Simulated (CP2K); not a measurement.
# Formic acid monohydrate: bond lengths and angles

Formic acid monohydrate (CH₄O₃), its geometry optimised with PBE in CP2K. Hydrogen atoms carry no label.

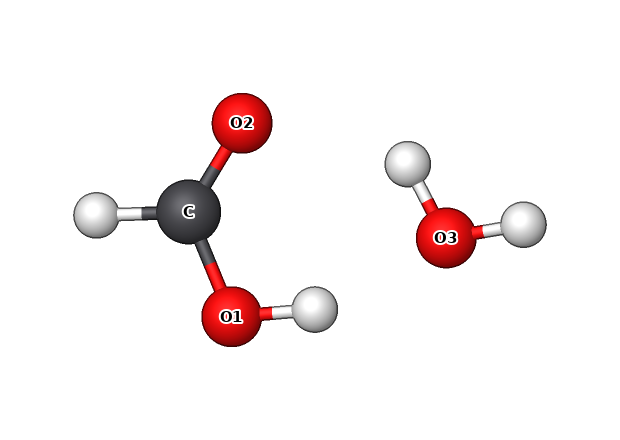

All atoms other than hydrogen lie in one plane, to within 0.01 Å. Among the bonds without hydrogen the shortest is a C–O bond with 1.223 Å, the longest an O–C bond with 1.338 Å.

| bond | length (Å) |
| --- | --- |
| O1–C | 1.338 |
| C–O2 | 1.223 |

```
  angle  degrees
O1–C–O2    125.7
```

Run time: 4.2 min on 2 threads of Arm Neoverse V1, shared host (CP2K, relaxation, PBE, CH4O3, 8 atoms, basis TZV2P-MOLOPT).
